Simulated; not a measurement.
C10H8Cl4MnN2 (charge −1, triplet)

The calculation's input:

```
crystal:
  periodic: [false, false, false]
  atoms:
    - {symbol: Mn, position_ang: [-1.530546, -1.533095, -0.008110]}
    - {symbol: Cl, position_ang: [-1.389217, -1.435276, 2.288209]}
    - {symbol: Cl, position_ang: [-1.450361, -1.409417, -2.304905]}
    - {symbol: N, position_ang: [0.471534, -1.353809, -0.019105]}
    - {symbol: C, position_ang: [1.338588, -2.386045, -0.046098]}
    - {symbol: C, position_ang: [2.719802, -2.205900, -0.028068]}
    - {symbol: C, position_ang: [3.239718, -0.888770, 0.019542]}
    - {symbol: C, position_ang: [2.349093, 0.177437, 0.042651]}
    - {symbol: C, position_ang: [0.953917, -0.063597, 0.020985]}
    - {symbol: C, position_ang: [-0.065414, 0.953710, 0.025122]}
    - {symbol: C, position_ang: [0.173267, 2.349383, 0.036774]}
    - {symbol: C, position_ang: [-0.894629, 3.238065, 0.017204]}
    - {symbol: C, position_ang: [-2.211218, 2.715484, -0.015583]}
    - {symbol: C, position_ang: [-2.389073, 1.333942, -0.024326]}
    - {symbol: N, position_ang: [-1.355071, 0.468728, -0.000586]}
    - {symbol: H, position_ang: [0.860634, -3.379308, -0.077051]}
    - {symbol: H, position_ang: [3.378953, -3.085691, -0.047671]}
    - {symbol: H, position_ang: [4.325795, -0.709313, 0.037782]}
    - {symbol: H, position_ang: [2.716049, 1.213118, 0.078090]}
    - {symbol: H, position_ang: [1.208669, 2.718282, 0.057341]}
    - {symbol: H, position_ang: [-0.716909, 4.324549, 0.024460]}
    - {symbol: H, position_ang: [-3.092331, 3.372938, -0.032953]}
    - {symbol: H, position_ang: [-3.381690, 0.854202, -0.046761]}
    - {symbol: Cl, position_ang: [-3.792441, -1.474312, 0.026729]}
    - {symbol: Cl, position_ang: [-1.467111, -3.795303, -0.023694]}
basis:
  gaussian: {orbitals: def2-TZVP, fitting: {mean_field: def2-universal-jkfit}, initial_orbitals: start.molden}
total_charge: -1
magnetization: {spin_polarized: true, initial_magnetization: 2}
hamiltonian: {xc: pbe0, dispersion: d4}
scf: {omitted_lower_state_checks: [starts]}
output: {orbitals: {seedname: orbitals}}
```

Run with:

```sh
dft run in.yaml --threads 2 --pin off --events-out ev --progress --plain --max-ram 32768MiB --backend cuda --devices 0, --max-vram 18GiB
```

Geometry: PBE-D4/def2-SVP; ⟨S²⟩ = 2.25, above the pure value of 2.00.

Theory: UKS PBE0-D4/def2-TZVP.

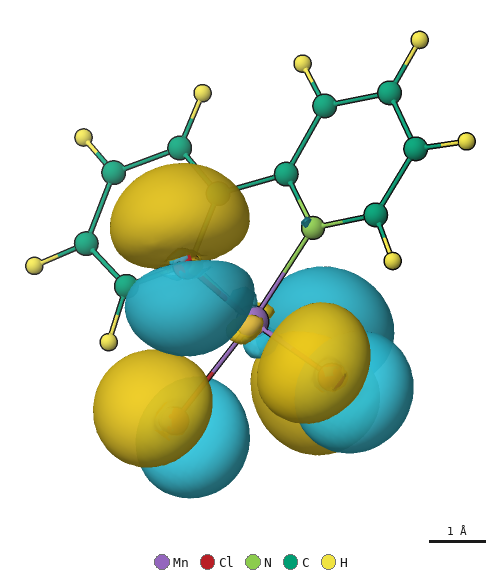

Figure 1. The HOMO (α) at ±0.06 Å⁻³ᐟ² (yellow and cyan are the two phases), seen at an oblique angle.

Describe this orbital and give its energy.

By Hirshfeld shares it lies mainly on Cl2 (about 30 %), Cl3 (about 30 %), Cl25 (about 20 %) and Cl24 (about 20 %); largely a combination of lone pairs on Cl2, Cl3, Cl25 and Cl24. Its energy is −3.07 eV.

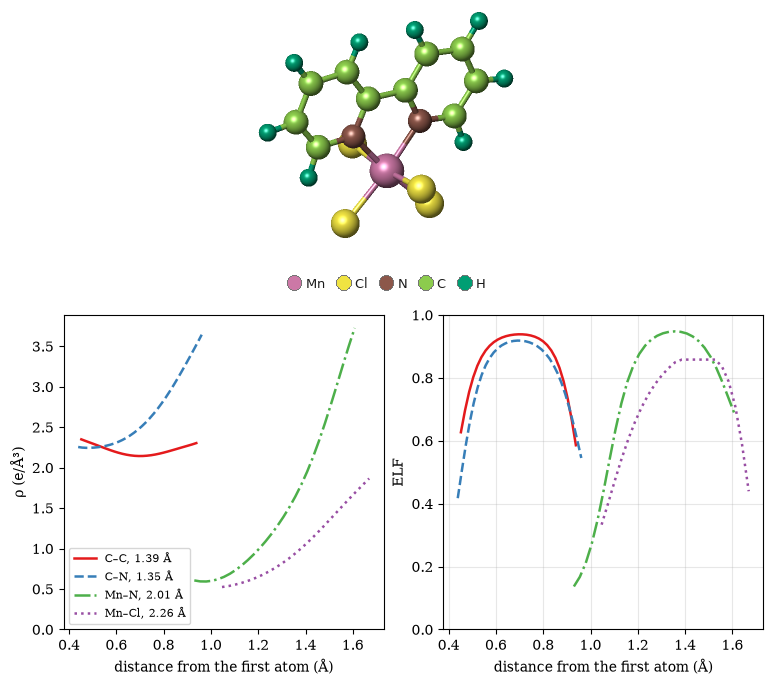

Figure 2. Electron density and ELF along straight lines between neighbouring atoms. The curves leave out the atomic cores. The structure is drawn too.

Compare the contacts.

C–C (1.39 Å): the density is about 2.1 e/Å³ at the midpoint; the ELF peaks at about 0.95 between the atoms, as expected for a covalent bond.
C–N (1.35 Å): ρ at the midpoint is about 2.4 e/Å³; the ELF peaks at about 0.90 between the atoms; a covalent bond.
Mn–N (2.01 Å): ρ is about 0.6 e/Å³ halfway; the ELF peaks at about 0.95 in the valence shell of N, 0.7 Å from its nucleus, and is about 0.25 at the midpoint.
Mn–Cl (2.26 Å): ρ is about 0.58 e/Å³ halfway; the ELF peaks at about 0.85 in the valence shell of Cl, 0.9 Å from its nucleus, and is about 0.55 at the midpoint.

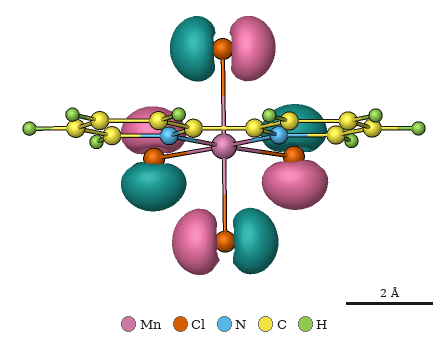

Figure 3. The HOMO−1 (β) at ±0.15 Å⁻³ᐟ² (teal and pink are the two phases), seen from one side.

Where does this orbital lie, and at what energy?

By Hirshfeld shares it lies mainly on Cl25 (about 25 %), Cl24 (about 25 %), Cl2 (about 25 %) and Cl3 (about 25 %); largely a combination of lone pairs on Cl25, Cl24, Cl2 and Cl3. Its energy is −3.06 eV.

Run time: the PBE0-D4/def2-TZVP single point behind this (25 atoms in its input) needed 17 s on one NVIDIA H100 GPU, with 2 threads of AMD EPYC 7R13. The host and GPU were shared, and the program was a development build.
